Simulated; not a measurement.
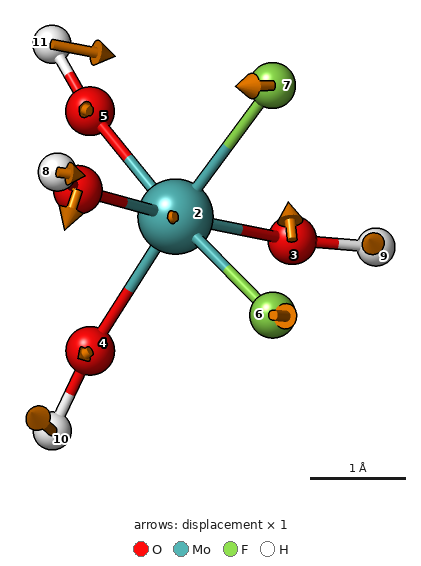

A relaxation of MoH4O4F2. The starting structure is drawn; orange arrows show the displacements, at their true length. The two geometries are superimposed by the best rigid fit.

The picture is a ball-and-stick view, seen from a free direction.

The start comes from GFN2-xTB.

Theory: RKS PBE0-D4/def2-TZVP. Settings: force threshold 0.005 eV/Å; at most 150 steps.

Q: Atoms of which element are displaced furthest, and by how much?

A: Hydrogen: up to 0.77 Å, against 0.53 Å for fluorine.

Q: What did the optimiser do to the structure, and how much energy did it gain?

A: The largest moves after the best rigid fit, 0.77 Å, are those of H atoms. Largest moves by element: H 0.77 Å, F 0.53 Å, O 0.47 Å, Mo 0.12 Å. Near-neighbour distances that change, for instance: Mo–O 1.770 → 1.901 Å, Mo–O 1.757 → 1.840 Å, F–Mo 1.833 → 1.875 Å, H–O 0.957 → 0.963 Å. Among the angles between lasting bonds that change: Mo–O–H 171.2° → 124.2°, Mo–O–H 157.3° → 115.5°, Mo–O–H 156.5° → 115.5°. The energy falls by 1.181 eV in 30 accepted moves (31 points after the start). Largest force component: 3.2 eV/Å at the start, 0.0029 eV/Å at the end. The line search rejected the trial step at point 21 of the run, counted from 0. The run took 3.5 min on 4 threads of Arm Neoverse V2, with other jobs on the host.
